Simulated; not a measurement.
**CuF3 (element-swapped structure): how the settings move a single-point run**

Aim: see which settings change the result for CuF3 (element-swapped structure), by how much, and at what cost.

Method: reference: DFT PBE+U, plane waves, PAW, scalar-relativistic, collinear spin.

## Step 1: The starting structure

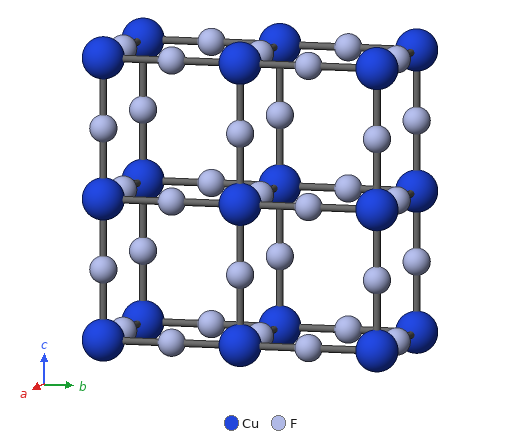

Start, viewed slightly off an axis; copper blue, fluorine light blue. 1×2×2 cells are drawn. Atoms on the faces are drawn again on the opposite ones.

Structure file:

```cif
data_structure
_symmetry_space_group_name_H-M 'Pm-3m'
_symmetry_Int_Tables_number 221
_cell_length_a 3.7193
_cell_length_b 3.7193
_cell_length_c 3.7193
_cell_angle_alpha 90.000
_cell_angle_beta 90.000
_cell_angle_gamma 90.000
_cell_volume 51.45
loop_
_atom_site_label
_atom_site_type_symbol
_atom_site_symmetry_multiplicity
_atom_site_Wyckoff_symbol
_atom_site_fract_x
_atom_site_fract_y
_atom_site_fract_z
_atom_site_occupancy
Cu1 Cu 1 a 0.00000 0.00000 0.00000 1
F1 F 3 d 0.50000 0.00000 0.00000 1
```

## Step 2: The reference run

Contents of input.yaml:

```yaml
crystal:
  lattice:
    - [3.71933377, 0.0, 0.0]
    - [0.0, 3.71933377, 0.0]
    - [0.0, 0.0, 3.71933377]
  atoms:
    - { symbol: Cu, position: [0.0, 0.0, 0.0] }
    - { symbol: F, position: [0.5, 0.0, 0.0] }
    - { symbol: F, position: [0.0, 0.5, 0.0] }
    - { symbol: F, position: [0.0, 0.0, 0.5] }
kpoints:
  mp_grid: { grid: [5, 5, 5], shift: [0, 0, 0] }
magnetization:
  spin_polarized: true
scf:
  occupations: { method: fermi_dirac, width: 0.0706 }
hamiltonian:
  pseudopotentials: { kind: paw }
  xc: pbe
  hubbard:
    projectors: all-electron-ortho-atomic
    sites: [{ species: Cu, l: d, u_eff: 5.13 }]
basis:
  ecutwfc: 420
output:
  forces: true
  stress: true
  eigenvalues: true
```

Run with:

```
$ dft run input.yaml --threads 1 --pin off --max-ram 2560MiB --backend cpu --events-out ev --progress --plain --runs-dir out
```

What it wrote, shortened:

```text
Warning: RAYON_NUM_THREADS=1 ignored (pool sized by the plan → 1); use --threads N
Cu: projections on atomic orbitals take those of the free atom [Ne] 3s2 3p6 3d10 4s1, of charge +0.00 (hamiltonian.pseudopotentials.projection_atoms); the dataset's partial waves leave at most 2.0e-6 of an orbital's norm unspanned inside its sphere
F: projections on atomic orbitals take those of the free atom [He] 2s2 2p5, of charge +0.00 (hamiltonian.pseudopotentials.projection_atoms); the dataset's partial waves leave at most 1.6e-8 of an orbital's norm unspanned inside its sphere
band count auto-derived: 25 (N_el = 40.0; filled up to band 20; 24 by the electrons, moments and atoms)
[...]
Pseudopotentials: kind: paw
Pseudopotential: Cu, paw, valence charge 19, recommended cutoff 420 eV (normal), Cu.paw
Pseudopotential: F, paw, valence charge 7, recommended cutoff 420 eV (normal), F.paw
Functional definition: PBE
[...]
Crystal: 4 atoms, lattice volume = 51.451 Å³
Basis set: ecut = 420 eV, 1021 PW (Γ), exchange–correlation on 50×50×50 points (8 copies of the dense FFT grid, shifted against one another)
Bands: 25, of which v1, the nominal top of the filled ones, is band 20 counted from 1 (19 counted from 0)
Symmetry: 48 space group operations
Space group: Pm-3m (ITA 221), of the structure as read, at distance tolerance 3.7e-5 Å
k-points: 10 of 125
[...]
SCF iter   1: F=—  HF=-9049.415863 eV  |F-HF|=—  |Δ(HF+E_count)|=         —  Δρ=1.19e-1 (↑1.19e-1 ↓1.19e-1)  dr2=2.26e1  dr2_m=0.00e0  M=0.000 μB ∫|m|=0.000 μB  β_m=0.30  ethr=3.10e-3  ⟨swp⟩=5.9  Hψ=1120  notcnv=0
[...]
SCF iter  16: F=-9045.180276 eV  HF=-9045.180276 eV  |F-HF|=2.42e-10  |Δ(HF+E_count)|=   3.32e-9  Δρ=9.48e-7 (↑5.02e-7 ↓9.48e-7)  dr2=3.28e-10  dr2_m=1.29e-10  M=0.971 μB ∫|m|=0.980 μB  ethr=4.61e-11  ⟨swp⟩=1.8  Hψ=1413  notcnv=0
[...]
SCF converged after 16 iterations
an eigenvalue changed by more than its tolerance at an iteration that met the thresholds in force, so the SCF went on 1 time: the last check found none over its tolerance
Magnetization: 0.9715 μB (20.4857 up, 19.5143 down)
Absolute magnetization: 0.9787 μB (∫|ρ↑−ρ↓|, with the PAW one-centre terms)
Spin contamination: 0.0220 ħ² per cell (⟨S²⟩ above its minimum at these occupations)
Per-site moments (μB) at R_I (Å): [(0.6688025556396991, 0.7671125900625), (0.09003072528414226, 0.7671125900625), (0.09003072528414155, 0.7671125900625), (0.09003072528414215, 0.7671125900625)]
Free energy (F): -9045.180276 eV
[...]
E sigma→0 (E₀):  -9045.171757 eV
Entropy (-TS):   -0.017038 eV (-4.259 meV/atom)
Fermi energy:    1.337925 eV
[...]
--- Forces (eV/Å), atoms counted from 1 ---
  atom   1  Cu    -0.00000000     0.00000000     0.00000000
  atom   2  F      0.00000000    -0.00000000     0.00000000
  atom   3  F      0.00000000    -0.00000000    -0.00000000
  atom   4  F      0.00000000     0.00000000     0.00000000
[...]
--- Stress (GPa, compression-positive) ---
        8.341907       0.000000       0.000000
        0.000000       8.341907       0.000000
        0.000000       0.000000       8.341907
  P = ⅓ Tr σ = 8.3419 GPa (83.419 kbar)
--- Band table (eV; the first three rows and the last of 20) ---
[... band rows left out ...]
[...]
Occupation matrices written to <dir>
```

Wall time 1.8 s (1 thread of AMD EPYC 9R45 (Zen 5), shared host); peak memory 0.36 GiB.

## Step 3: Variant: mp_grid.grid [2, 2, 2]

Edit input.yaml of step 2 so:

```diff
@@ -11,3 +11,3 @@
 kpoints:
-  mp_grid: { grid: [5, 5, 5], shift: [0, 0, 0] }
+  mp_grid: { grid: [2, 2, 2], shift: [0, 0, 0] }
 magnetization:
@@ -28 +28,5 @@
   eigenvalues: true
+  write_density: true
+  write_potential: true
+  elf: true
+  volumetric_format: npy
```

Run with:

```
$ dft run input.yaml --threads 1 --pin off --max-ram 2560MiB --backend cpu --events-out ev --progress --plain --runs-dir out
```

What it wrote, shortened:

```text
Warning: RAYON_NUM_THREADS=1 ignored (pool sized by the plan → 1); use --threads N
Cu: projections on atomic orbitals take those of the free atom [Ne] 3s2 3p6 3d10 4s1, of charge +0.00 (hamiltonian.pseudopotentials.projection_atoms); the dataset's partial waves leave at most 2.0e-6 of an orbital's norm unspanned inside its sphere
F: projections on atomic orbitals take those of the free atom [He] 2s2 2p5, of charge +0.00 (hamiltonian.pseudopotentials.projection_atoms); the dataset's partial waves leave at most 1.6e-8 of an orbital's norm unspanned inside its sphere
band count auto-derived: 25 (N_el = 40.0; filled up to band 20; 24 by the electrons, moments and atoms)
[...]
[... 4 set-up lines as earlier in the session ...]
[...]
Magnetization: 0.0000 μB (20.0000 up, 20.0000 down)
Absolute magnetization: 0.0000 μB (∫|ρ↑−ρ↓|)
Spin contamination: 0.0000 ħ² per cell (⟨S²⟩ above its minimum at these occupations)
Per-site moments (μB) at R_I (Å): [(0.0, 0.7671125900625), (0.0, 0.7671125900625), (0.0, 0.7671125900625), (0.0, 0.7671125900625)]
Free energy (F): -9045.513822 eV
[...]
E sigma→0 (E₀):  -9045.496920 eV
Entropy (-TS):   -0.033804 eV (-8.451 meV/atom)
Fermi energy:    1.160995 eV
[...]
--- Forces (eV/Å), atoms counted from 1 ---
  atom   1  Cu    -0.00000000     0.00000000    -0.00000000
  atom   2  F      0.00000000    -0.00000000     0.00000000
  atom   3  F      0.00000000    -0.00000000     0.00000000
  atom   4  F      0.00000000    -0.00000000    -0.00000000
[...]
--- Stress (GPa, compression-positive) ---
        5.580185      -0.000000       0.000000
        0.000000       5.580185       0.000000
        0.000000       0.000000       5.580185
  P = ⅓ Tr σ = 5.5802 GPa (55.802 kbar)
--- Band table (eV; the first three rows and the last of 8) ---
[... band rows left out ...]
[...]
Occupation matrices written to <dir>
```

It took 1.1 s on 1 thread of AMD EPYC 9R45 (Zen 5), shared host; peak memory 0.33 GiB.

Changing the k-point mesh moves the energy by -83.4 meV/atom, and the pressure goes from 8.3 to 5.6 GPa and the absolute moment goes from 0.98 to 0.00 μB. Sampling errors of the energy have no fixed sign. The moments differ too, so a change of magnetic state is mixed in. These settings are too coarse to quote as the system's properties.

## Step 4: Changing settings: ecutwfc 350 eV

Edit input.yaml of step 2 so:

```diff
@@ -23,3 +23,3 @@
 basis:
-  ecutwfc: 420
+  ecutwfc: "350 eV"
 output:
@@ -28 +28,5 @@
   eigenvalues: true
+  write_density: true
+  write_potential: true
+  elf: true
+  volumetric_format: npy
```

Run with:

```
$ dft run input.yaml --threads 1 --pin off --max-ram 2560MiB --backend cpu --events-out ev --progress --plain --runs-dir out
```

What it wrote, shortened:

```text
Warning: basis.ecutwfc = 350 eV is below the records' recommended 420 eV, and the density's cutoff is lower with it unless basis.ecutrho_ratio is high enough to keep the records' density cutoff: compare with a run at a higher cutoff
Warning: RAYON_NUM_THREADS=1 ignored (pool sized by the plan → 1); use --threads N
Cu: projections on atomic orbitals take those of the free atom [Ne] 3s2 3p6 3d10 4s1, of charge +0.00 (hamiltonian.pseudopotentials.projection_atoms); the dataset's partial waves leave at most 2.0e-6 of an orbital's norm unspanned inside its sphere
F: projections on atomic orbitals take those of the free atom [He] 2s2 2p5, of charge +0.00 (hamiltonian.pseudopotentials.projection_atoms); the dataset's partial waves leave at most 1.6e-8 of an orbital's norm unspanned inside its sphere
band count auto-derived: 25 (N_el = 40.0; filled up to band 20; 24 by the electrons, moments and atoms)
[...]
[... 2 set-up lines as earlier in the session ...]
[...]
SCF converged after 15 iterations
Magnetization: 0.9715 μB (20.4858 up, 19.5142 down)
Absolute magnetization: 0.9810 μB (∫|ρ↑−ρ↓|, with the PAW one-centre terms)
Spin contamination: 0.0221 ħ² per cell (⟨S²⟩ above its minimum at these occupations)
Per-site moments (μB) at R_I (Å): [(0.6677605543988577, 0.7671125900625), (0.09053047940905447, 0.7671125900625), (0.09053047940905458, 0.7671125900625), (0.09053047940905438, 0.7671125900625)]
Free energy (F): -9044.817268 eV
[...]
E sigma→0 (E₀):  -9044.808652 eV
Entropy (-TS):   -0.017233 eV (-4.308 meV/atom)
Fermi energy:    1.316270 eV
[...]
--- Forces (eV/Å), atoms counted from 1 ---
  atom   1  Cu     0.00000000     0.00000000     0.00000000
  atom   2  F      0.00000000    -0.00000000     0.00000000
  atom   3  F      0.00000000     0.00000000     0.00000000
  atom   4  F      0.00000000    -0.00000000     0.00000000
[...]
--- Stress (GPa, compression-positive) ---
        8.043557       0.000000       0.000000
        0.000000       8.043557       0.000000
        0.000000       0.000000       8.043557
  P = ⅓ Tr σ = 8.0436 GPa (80.436 kbar)
--- Band table (eV; the first three rows and the last of 20) ---
[... band rows left out ...]
[...]
Occupation matrices written to <dir>
```

It took 1.4 s on 1 thread of AMD EPYC 9R45 (Zen 5), shared host; peak memory 0.35 GiB.

Changing the cutoff moves the energy by +90.8 meV/atom. The lower cutoff gives the higher energy: the smaller basis describes the state less well. The log warns that the cutoff is under what these potentials recommend, so the shift is basis error. These settings are too coarse to quote as the system's properties.

## Step 5: Variant: hubbard.sites [{species: Cu, l: d, u_eff: 3.0}], hubbard.double_counting fll, projectors left out

Edit input.yaml of step 2 so:

```diff
@@ -19,5 +19,3 @@
   xc: pbe
-  hubbard:
-    projectors: all-electron-ortho-atomic
-    sites: [{ species: Cu, l: d, u_eff: 5.13 }]
+  hubbard: { sites: [{ species: Cu, l: d, u_eff: 3.0 }], double_counting: fll }
 basis:
```

Run with:

```
$ dft run input.yaml --threads 1 --pin off --max-ram 2560MiB --backend cpu --events-out ev --progress --plain --runs-dir out
```

What it wrote, shortened:

```text
Warning: RAYON_NUM_THREADS=1 ignored (pool sized by the plan → 1); use --threads N
Cu: projections on atomic orbitals take those of the free atom [Ne] 3s2 3p6 3d10 4s1, of charge +0.00 (hamiltonian.pseudopotentials.projection_atoms); the dataset's partial waves leave at most 2.0e-6 of an orbital's norm unspanned inside its sphere
F: projections on atomic orbitals take those of the free atom [He] 2s2 2p5, of charge +0.00 (hamiltonian.pseudopotentials.projection_atoms); the dataset's partial waves leave at most 1.6e-8 of an orbital's norm unspanned inside its sphere
band count auto-derived: 25 (N_el = 40.0; filled up to band 20; 24 by the electrons, moments and atoms)
[...]
[... 4 set-up lines as earlier in the session ...]
[...]
Spin contamination: 0.0107 ħ² per cell (⟨S²⟩ above its minimum at these occupations)
Per-site moments (μB) at R_I (Å): [(0.5957202921332968, 0.7671125900625), (0.08969154514570823, 0.7671125900625), (0.08969154514570825, 0.7671125900625), (0.08969154514570815, 0.7671125900625)]
Free energy (F): -9045.929172 eV
[...]
E sigma→0 (E₀):  -9045.920345 eV
Entropy (-TS):   -0.017653 eV (-4.413 meV/atom)
Fermi energy:    1.619925 eV
[...]
--- Forces (eV/Å), atoms counted from 1 ---
  atom   1  Cu    -0.00000000     0.00000000    -0.00000000
  atom   2  F     -0.00000000    -0.00000000     0.00000000
  atom   3  F      0.00000000     0.00000000     0.00000000
  atom   4  F      0.00000000     0.00000000     0.00000000
[...]
--- Stress (GPa, compression-positive) ---
        7.656759       0.000000       0.000000
        0.000000       7.656759       0.000000
        0.000000       0.000000       7.656759
  P = ⅓ Tr σ = 7.6568 GPa (76.568 kbar)
--- Band table (eV; the first three rows and the last of 20) ---
[... band rows left out ...]
[...]
Occupation matrices written to <dir>
```

It took 1.6 s on 1 thread of AMD EPYC 9R45 (Zen 5), shared host; peak memory 0.36 GiB.

Changing the Hubbard U moves the energy by -187.2 meV/atom, and the pressure goes from 8.3 to 7.7 GPa and the absolute moment goes from 0.98 to 0.90 μB. The U term adds an energy of its own, so the shift says nothing about which run is better. Cost: 15 SCF cycles against 16.

## Step 6: Changed: dispersion d3bj, ecutwfc 550 eV

Edit input.yaml of step 2 so:

```diff
@@ -22,4 +22,5 @@
     sites: [{ species: Cu, l: d, u_eff: 5.13 }]
+  dispersion: d3bj
 basis:
-  ecutwfc: 420
+  ecutwfc: "550 eV"
 output:
```

Run with:

```
$ dft run input.yaml --threads 1 --pin off --max-ram 2560MiB --backend cpu --events-out ev --progress --plain --runs-dir out
```

What it wrote, shortened:

```text
Warning: RAYON_NUM_THREADS=1 ignored (pool sized by the plan → 1); use --threads N
Cu: projections on atomic orbitals take those of the free atom [Ne] 3s2 3p6 3d10 4s1, of charge +0.00 (hamiltonian.pseudopotentials.projection_atoms); the dataset's partial waves leave at most 2.0e-6 of an orbital's norm unspanned inside its sphere
F: projections on atomic orbitals take those of the free atom [He] 2s2 2p5, of charge +0.00 (hamiltonian.pseudopotentials.projection_atoms); the dataset's partial waves leave at most 1.6e-8 of an orbital's norm unspanned inside its sphere
band count auto-derived: 25 (N_el = 40.0; filled up to band 20; 24 by the electrons, moments and atoms)
[...]
[... 4 set-up lines as earlier in the session ...]
[...]
Spin contamination: 0.0220 ħ² per cell (⟨S²⟩ above its minimum at these occupations)
Per-site moments (μB) at R_I (Å): [(0.6682241405892887, 0.7671125900625), (0.0900478433910835, 0.7671125900625), (0.09004784339108365, 0.7671125900625), (0.0900478433910837, 0.7671125900625)]
Free energy (F): -9045.584992 eV
[...]
E sigma→0 (E₀):  -9045.576478 eV
Entropy (-TS):   -0.017029 eV (-4.257 meV/atom)
Fermi energy:    1.338989 eV
[...]
--- Forces (eV/Å), atoms counted from 1 ---
  atom   1  Cu    -0.00000000     0.00000000     0.00000000
  atom   2  F      0.00000000    -0.00000000    -0.00000000
  atom   3  F      0.00000000     0.00000000    -0.00000000
  atom   4  F      0.00000000    -0.00000000     0.00000000
[...]
--- Stress (GPa, compression-positive) ---
        6.998311       0.000000       0.000000
       -0.000000       6.998311       0.000000
        0.000000       0.000000       6.998311
  P = ⅓ Tr σ = 6.9983 GPa (69.983 kbar)
--- Band table (eV; the first three rows and the last of 20) ---
[... band rows left out ...]
[...]
Occupation matrices written to <dir>
```

Run time: 2 s. Hardware: 1 thread of AMD EPYC 9R45 (Zen 5), shared host; peak memory 0.39 GiB.

The energy moves by -101.2 meV/atom, nearly all of it the dispersion term itself (-96.2 meV/atom); that offset belongs to the model and is no gain or loss of stability; the pressure goes from 8.3 to 7.0 GPa.

## Step 7: All runs together

| run | ending | energy change | pressure (GPa) | abs. moment (μB) | force (eV/Å) | cycles | time |
| --- | --- | --- | --- | --- | --- | --- | --- |
| reference | converged | 0 | 8.3 | 0.98 | 0.00 | 16 | 1.8 s |
| 1: mp_grid.grid [2, 2, 2] | converged | -83.4 meV/atom | 5.6 | 0.00 | 0.00 | 18 | 1.1 s |
| 2: ecutwfc 350 eV | converged | +90.8 meV/atom | 8.0 | 0.98 | 0.00 | 15 | 1.4 s |
| 3: hubbard.sites [{species: Cu, l: d, u_eff: 3.0}], hubbard.double_counting fll, projectors left out | converged | -187.2 meV/atom (U changed: no physical gain or loss) | 7.7 | 0.90 | 0.00 | 15 | 1.6 s |
| 4: dispersion d3bj, ecutwfc 550 eV | converged | -101.2 meV/atom (offset of the dispersion model) | 7.0 | 0.98 | 0.00 | 15 | 2 s |

Times don't compare one to one where runs were asked for different outputs or read a saved state (see the inputs); cycles may leave out searches for a lower state.

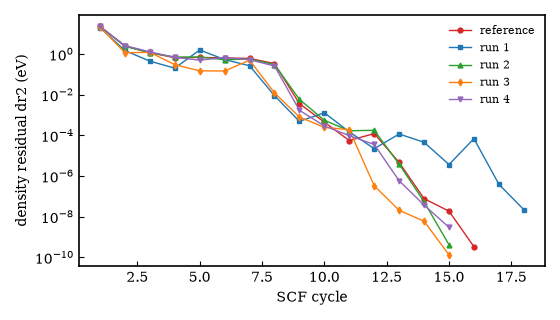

Residual by cycle in the longest SCF loop of each run; runs are numbered as in the table.

**Reading.** Of the converged runs whose energies compare with the reference's, «ecutwfc 350 eV» moves the energy most (+90.8 meV/atom). Run 2 ran under the cutoff that the potentials recommend, as the log warns, so basis error is mixed into its values. A changed U is a change of model: its shifts are not errors of convergence.

The reference is no final answer either: its magnetic state comes from one start and may not be the lowest; the structure is made up and not relaxed.
